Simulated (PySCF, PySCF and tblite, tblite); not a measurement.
# C₈H₁₀: conformers and averaged spectra, part 4 of 4

PySCF and tblite. Atoms count from 0. The steps go on from the part before.

### Step 11. Shieldings, conformer 6: PBE0/pcSseg-1

Job settings and geometry (Å):

```
{"job": {"xc": "PBE0", "basis": "pcSseg-1", "kind": "nmr", "pop": false}, "charge": 0, "multiplicity": 1}
C      1.340510    -2.270400     0.336110
C      0.899682    -1.264947    -0.140075
C      0.313087    -0.058517    -0.701501
C      1.180205     1.158348    -0.518847
C      2.338971     1.188992     0.110169
C     -1.063921     0.120666    -0.079007
C     -1.256764     0.882193     0.984230
C     -2.156625    -0.662750    -0.736930
H      1.742894    -3.147499     0.747563
H      0.182977    -0.219044    -1.781920
H      0.766417     2.055762    -0.961429
H      2.910840     2.097465     0.198096
H      2.762124     0.305781     0.559264
H     -0.452643     1.426845     1.449092
H     -2.230078     0.987159     1.433493
H     -1.874752    -1.713686    -0.800722
H     -3.085782    -0.579787    -0.179219
H     -2.325900    -0.300265    -1.751667
```

Output:

```text
coarse grid: 14888 points
cycle   1  E = -310.2103291057  dE =  1.030e+00  |g| = 4.872e-01  |ddm| = 3.959e+00
cycle   2  E = -310.2135859663  dE = -3.257e-03  |g| = 4.839e-01  |ddm| = 1.062e+00
cycle   3  E = -310.2711459052  dE = -5.756e-02  |g| = 1.010e-01  |ddm| = 5.307e-01
cycle   4  E = -310.2732224281  dE = -2.077e-03  |g| = 4.889e-02  |ddm| = 1.305e-01
cycle   5  E = -310.2737717412  dE = -5.493e-04  |g| = 1.635e-02  |ddm| = 4.580e-02
cycle   6  E = -310.2738306848  dE = -5.894e-05  |g| = 4.781e-03  |ddm| = 1.484e-02
cycle   7  E = -310.2738361317  dE = -5.447e-06  |g| = 9.218e-04  |ddm| = 4.150e-03
final grid: 143384 points
cycle   8  E = -310.3245198981  dE = -4.595e-05  |g| = 7.537e-03  |ddm| = 5.307e-02
cycle   9  E = -310.3245186264  dE =  1.272e-06  |g| = 7.874e-03  |ddm| = 1.565e-02
cycle  10  E = -310.3245345568  dE = -1.593e-05  |g| = 1.810e-03  |ddm| = 8.632e-03
cycle  11  E = -310.3245353459  dE = -7.891e-07  |g| = 3.565e-04  |ddm| = 1.616e-03
cycle  12  E = -310.3245353707  dE = -2.481e-08  |g| = 1.706e-04  |ddm| = 3.763e-04
cycle  13  E = -310.3245353774  dE = -6.701e-09  |g| = 4.248e-05  |ddm| = 1.529e-04
cycle  14  E = -310.3245353779  dE = -4.460e-10  |g| = 9.492e-06  |ddm| = 5.128e-05
converged SCF energy = -310.3245353779

GIAO shielding tensors (ppm)
atom      isotropic    diamagn.    paramagn.     s11        s22        s33       span
  0 C      106.963     258.840    -151.877     29.953     48.091    242.844    212.892
  1 C       99.319     265.278    -165.959     -2.773      5.631    295.100    297.873
  2 C      143.279     242.875     -99.596    133.427    140.652    155.758     22.331
  3 C       43.160     255.498    -212.338    -78.056     51.156    156.380    234.436
  4 C       62.774     253.534    -190.760    -52.807     71.663    169.466    222.273
  5 C       32.655     262.611    -229.957    -88.204     32.041    154.127    242.330
  6 C       66.885     253.971    -187.086    -38.771     82.252    157.175    195.946
  7 C      160.000     245.135     -85.135    140.760    152.727    186.513     45.752
  8 H       29.956      34.993      -5.037     24.642     25.260     39.966     15.324
  9 H       28.177      30.322      -2.145     25.198     26.725     32.610      7.412
 10 H       25.739      31.872      -6.133     23.508     25.345     28.363      4.854
 11 H       26.050      28.384      -2.334     23.287     25.344     29.519      6.232
 12 H       25.581      31.347      -5.765     22.696     24.052     29.996      7.299
 13 H       26.468      32.745      -6.277     23.767     24.320     31.316      7.549
 14 H       26.386      31.073      -4.687     23.899     25.316     29.943      6.043
 15 H       29.251      28.942       0.309     24.778     29.409     33.567      8.789
 16 H       29.725      29.022       0.703     25.777     28.147     35.251      9.474
 17 H       29.853      28.490       1.363     26.210     27.838     35.511      9.301
```

Wall time 19 s (1 thread of Arm Neoverse V2, shared host); peak memory 0.85 GiB.

In short: HOMO -7.22 eV, LUMO 0.25 eV; dipole 0.57 D.

### Step 12. Shieldings, conformer 7: PBE0/pcSseg-1

Job settings and geometry (Å):

```
{"job": {"xc": "PBE0", "basis": "pcSseg-1", "kind": "nmr", "pop": false}, "charge": 0, "multiplicity": 1}
C      0.710040     2.803948    -1.036069
C      0.475347     1.842830    -0.363111
C      0.229373     0.674677     0.469424
C      1.535106    -0.080599     0.596017
C      1.789518    -1.256979     0.057542
C     -0.896749    -0.189076    -0.057182
C     -1.237264    -0.217050    -1.334524
C     -1.571471    -1.024631     0.987206
H      0.898357     3.648474    -1.629082
H     -0.047980     1.036666     1.470116
H      2.296141     0.444818     1.158970
H      2.748172    -1.733988     0.173380
H      1.054646    -1.791441    -0.521412
H     -0.738241     0.393628    -2.067331
H     -2.032627    -0.848923    -1.693464
H     -2.104627    -0.387669     1.693978
H     -2.283855    -1.710875     0.536665
H     -0.832646    -1.597492     1.547219
```

Output:

```text
coarse grid: 14888 points
cycle   1  E = -310.2087955668  dE =  1.030e+00  |g| = 4.867e-01  |ddm| = 3.960e+00
cycle   2  E = -310.2120113771  dE = -3.216e-03  |g| = 4.828e-01  |ddm| = 1.030e+00
cycle   3  E = -310.2691601240  dE = -5.715e-02  |g| = 1.060e-01  |ddm| = 5.109e-01
cycle   4  E = -310.2715101475  dE = -2.350e-03  |g| = 4.971e-02  |ddm| = 1.379e-01
cycle   5  E = -310.2720786629  dE = -5.685e-04  |g| = 1.601e-02  |ddm| = 4.675e-02
cycle   6  E = -310.2721363563  dE = -5.769e-05  |g| = 4.730e-03  |ddm| = 1.566e-02
cycle   7  E = -310.2721416068  dE = -5.250e-06  |g| = 9.756e-04  |ddm| = 4.147e-03
final grid: 143384 points
cycle   8  E = -310.3233903029  dE = -4.985e-05  |g| = 7.923e-03  |ddm| = 5.175e-02
cycle   9  E = -310.3233881029  dE =  2.200e-06  |g| = 8.469e-03  |ddm| = 1.664e-02
cycle  10  E = -310.3234064895  dE = -1.839e-05  |g| = 1.865e-03  |ddm| = 9.929e-03
cycle  11  E = -310.3234073204  dE = -8.309e-07  |g| = 4.192e-04  |ddm| = 1.856e-03
cycle  12  E = -310.3234073559  dE = -3.553e-08  |g| = 1.903e-04  |ddm| = 4.728e-04
cycle  13  E = -310.3234073641  dE = -8.185e-09  |g| = 5.196e-05  |ddm| = 1.750e-04
cycle  14  E = -310.3234073648  dE = -6.689e-10  |g| = 1.012e-05  |ddm| = 5.836e-05
converged SCF energy = -310.3234073648

GIAO shielding tensors (ppm)
atom      isotropic    diamagn.    paramagn.     s11        s22        s33       span
  0 C      107.747     258.548    -150.802     36.123     46.282    240.835    204.712
  1 C       98.576     263.596    -165.020     -2.996      1.560    297.164    300.161
  2 C      143.620     241.681     -98.061    133.879    141.097    155.885     22.006
  3 C       42.416     255.282    -212.867    -79.633     53.411    153.470    233.102
  4 C       65.641     255.053    -189.412    -48.188     72.419    172.692    220.879
  5 C       37.070     261.560    -224.490    -84.273     37.501    157.983    242.256
  6 C       63.170     252.904    -189.735    -47.261     81.727    155.043    202.304
  7 C      161.192     245.502     -84.309    141.762    153.707    188.108     46.346
  8 H       29.961      34.735      -4.774     24.779     25.215     39.887     15.108
  9 H       28.129      29.869      -1.740     23.935     28.073     32.378      8.443
 10 H       25.451      30.226      -4.775     23.534     25.088     27.733      4.199
 11 H       26.314      28.569      -2.255     24.028     25.409     29.504      5.476
 12 H       26.238      32.561      -6.323     23.266     24.677     30.771      7.505
 13 H       25.871      32.215      -6.344     22.582     24.680     30.351      7.769
 14 H       26.007      31.023      -5.016     23.041     25.347     29.632      6.592
 15 H       29.881      28.303       1.578     25.828     27.933     35.881     10.054
 16 H       29.818      29.377       0.441     25.809     28.294     35.351      9.542
 17 H       29.758      29.531       0.227     25.300     29.900     34.074      8.774
```

It took 20 s on 1 thread of Arm Neoverse V2, shared host; peak memory 0.86 GiB.

In short: HOMO -7.29 eV, LUMO 0.16 eV; dipole 0.74 D.

### Step 13. The ensemble: properties at PBE0/pcSseg-1

Job settings and geometry (Å):

```
{"job": {"study": "conf", "smiles": "C#C[C@H](C=C)C(=C)C", "search": {"seed": 2158, "n_embed": 90, "ff_keep": 18, "window": 3.0, "nmax": 10, "temps": [250, 273.15, 298.15, 323.15, 373.15], "t_ref": 298.15, "order": 0.002}, "level": {"nmr": {"xc": "PBE0", "basis": "pcSseg-1"}}, "kind": "conf"}, "charge": 0, "multiplicity": 1}
C      1.083650     2.381253     0.745873
C      0.761725     1.228664     0.749837
C      0.335128    -0.160087     0.753827
C      1.212381    -1.046808    -0.095319
C      2.219338    -0.637711    -0.842161
C     -1.103451    -0.254525     0.272990
C     -2.061187    -0.736210     1.046510
C     -1.339377     0.224555    -1.124328
H      1.376273     3.388713     0.750317
H      0.382371    -0.526735     1.788381
H      0.935857    -2.093100    -0.057534
H      2.804852    -1.324696    -1.429624
H      2.501111     0.401121    -0.890088
H     -1.874082    -1.075403     2.051963
H     -3.080368    -0.808626     0.705146
H     -2.389645     0.145187    -1.391803
H     -1.024700     1.263363    -1.218271
H     -0.748636    -0.362638    -1.827373
```

Output:

```text
conformer  sym    E(xTB)   E(DFT)   G(298.15 K)  weight  dipole/D
    1     C1      0.095    0.000    0.000   0.6157    0.448
    2     C1      0.000    0.920    1.018   0.1105    0.761
    3     C1      0.183    1.451    1.522   0.0471    0.524
    4     C1      0.707    1.660    1.659   0.0375    0.423
    5     C1      0.631    1.135    1.238   0.0762    0.356
    6     C1      0.693    1.083    1.177   0.0845    0.569
    7     C1      0.877    1.637    1.819   0.0286    0.737

mean shielding (ppm) by class
class atoms           250 K   273.15 K   298.15 K   323.15 K   373.15 K
  0 C  0            105.764    105.904    106.043    106.169    106.381
  1 C  1             99.337     99.254     99.173       99.1     98.978
  2 C  2            139.927    140.002    140.075     140.14    140.248
  3 C  3              41.41     41.337     41.266     41.203       41.1
  4 C  4             62.996      63.08     63.161     63.233     63.353
  5 C  5             33.627     33.655     33.682     33.706     33.746
  6 C  6             67.774     67.711     67.649     67.595     67.504
  7 C  7            165.094    164.948    164.806    164.679    164.467
  8 H  8             29.896     29.902     29.909     29.914     29.924
  9 H  9             27.865     27.884     27.903      27.92     27.947
 10 H  10            25.801      25.79     25.779     25.769     25.751
 11 H  11            26.129     26.138     26.147     26.155     26.169
 12 H  12            25.737     25.768     25.797     25.824     25.869
 13 H  13            26.442     26.434     26.426      26.42     26.409
 14 H  14              26.5     26.491     26.483     26.475     26.463
 15 H  15,16,17      29.774      29.77     29.766     29.762     29.755
```

It took 2.5 min on 1 thread of Arm Neoverse V2, shared host. This counts the runs that the step sums up.

The search (ETKDG and KDG, MMFF94s, GFN2-xTB) embedded 90 structures, kept 7 distinct ones after the force field and 7 after xTB; 7 were carried on (window 3.0 kcal/mol at the search's own energies). Energies: PBE0/pcSseg-1 with D3(BJ).

The conformers at 298 K:

```tsv
no.	group	mirror pair	ΔE xTB	ΔE DFT	ΔG	weight (%)	μ (D)	C5–C2–C3–C4 (°)	C3–C2–C5–C7 (°)	A, B, C (GHz)
1	C1	no	0.10	0.00	0.00	61.6	0.45	119	-63	2.57, 1.73, 1.37
2	C1	no	0.00	0.92	1.02	11.0	0.76	-112	84	2.20, 1.98, 1.20
3	C1	no	0.18	1.45	1.52	4.7	0.52	-109	-63	2.06, 1.95, 1.29
4	C1	no	0.71	1.66	1.66	3.7	0.42	-107	178	2.25, 1.93, 1.20
5	C1	no	0.63	1.14	1.24	7.6	0.36	-21	-73	2.38, 1.87, 1.36
6	C1	no	0.69	1.08	1.18	8.5	0.57	120	152	2.62, 1.77, 1.27
7	C1	no	0.88	1.64	1.82	2.9	0.74	14	83	2.52, 1.82, 1.33
```

Energies in kcal/mol. ΔG holds xTB vibrations and rotation, symmetry numbers and mirror pairs.

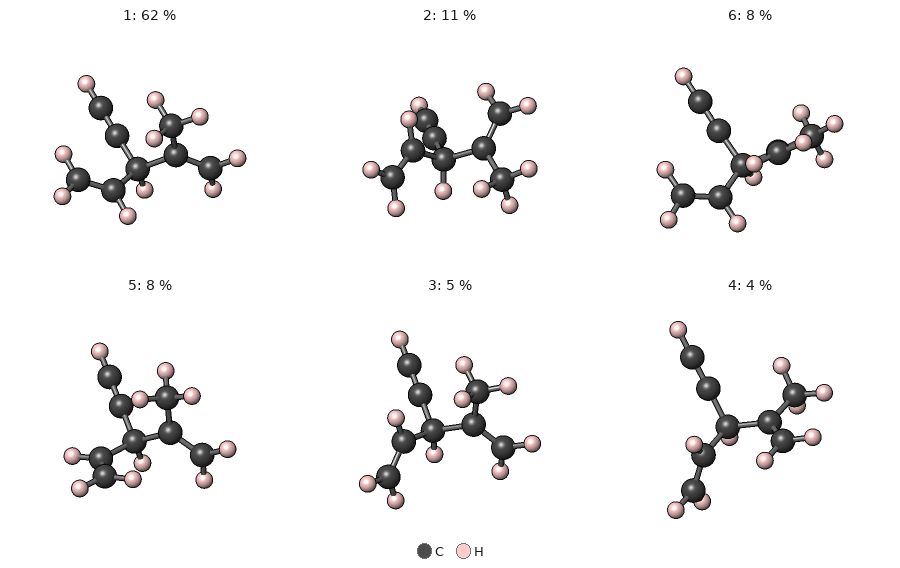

The conformers with their weights.

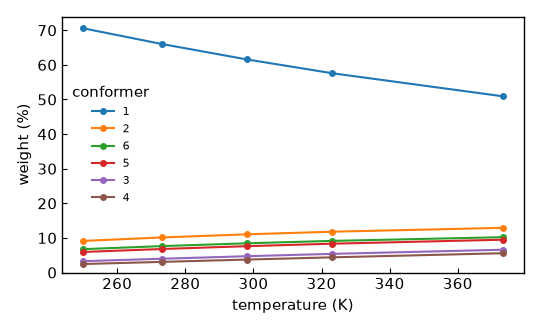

Weights against temperature.

How the weights hang on the way they are made:

```tsv
scheme	1	2	6	5	3	4	mean μ (D)
DFT free energy	62	11	8	8	5	4	0.50
DFT energy, symmetry counted	58	12	9	9	5	4	0.50
DFT energy alone	58	12	9	9	5	4	0.50
xTB energy, symmetry counted	23	27	8	9	19	8	0.56
xTB free energy	25	25	8	9	19	9	0.56
lowest conformer only	100	0	0	0	0	0	0.45
equal weights	14	14	14	14	14	14	0.55
conformers found from three starts alone	0	70	0	0	30	0	0.69
```

Shifts against references run at the same level ($^{13}$C TMS 186.9, $^{1}$H TMS 31.72 ppm of shielding), by class of atoms, at 298 K:

```tsv
atoms	environment	no. 1	no. 2	no. 6	average
C5	fully substituted alkene carbon	153.5	152.1	154.3	153.2
C3	alkene CH	145.0	149.3	143.8	145.7
C4	terminal =CH2 carbon	124.5	121.4	124.2	123.8
C6	terminal =CH2 carbon	118.7	119.9	120.0	119.3
C1	alkyne carbon	87.1	89.0	87.6	87.8
C0	terminal alkyne carbon	82.0	79.9	80.0	80.9
C2	allylic sp3 CH	47.5	47.0	43.6	46.9
C7	allylic methyl carbon	20.9	24.3	26.9	22.1
H10	hydrogen on an alkene CH	5.87	5.76	5.98	5.94
H12	hydrogen on a terminal =CH2 carbon	6.17	5.26	6.14	5.92
H11	hydrogen on a terminal =CH2 carbon	5.65	5.25	5.67	5.57
H13	hydrogen on a terminal =CH2 carbon	5.21	5.82	5.25	5.29
H14	hydrogen on a terminal =CH2 carbon	5.16	5.40	5.33	5.23
H9	hydrogen on an allylic sp3 CH	3.98	3.22	3.54	3.81
H15, H16, H17	hydrogen on an allylic methyl carbon	1.92	1.87	2.11	1.95
H8	hydrogen on a terminal alkyne carbon	1.86	1.80	1.76	1.81
```

Effective distances for nuclear Overhauser effects, ⟨r⁻⁶⟩^(−1/6) over all pairs of two classes (Å): H11···H12 1.83; H13···H14 1.83; H10···H11 2.44; H9···H13 2.45; H9···H10 2.56; H14···H15 2.79; H9···H12 2.98; H10···H12 3.06.

### Step 14. Outcome

The summary covers parts 1 to 4.

| quantity | value |
| --- | --- |
| conformers | 7; the first in weight is no. 1 (C1), 62 % at 298 K |
| root-mean-square dipole | 0.51 D |
| averaged $^{13}$C shifts (PBE0/pcSseg-1) | 153.2, 145.7, 123.8, 119.3, 87.8, 80.9, 46.9, 22.1 ppm |
| averaged $^{1}$H shifts (PBE0/pcSseg-1) | 5.94, 5.92, 5.57, 5.29, 5.23, 3.81, 1.95, 1.81 ppm |

In words: Conformer 1 leads with 62 % at 298 K, and its share goes from 71 % at 250 K to 51 % at 373 K. xTB puts no. 2 lowest, DFT no. 1. Among conformers over 5 %, H12 differs by 0.91 ppm, while the average moves by 0.13 ppm from 250 to 373 K.
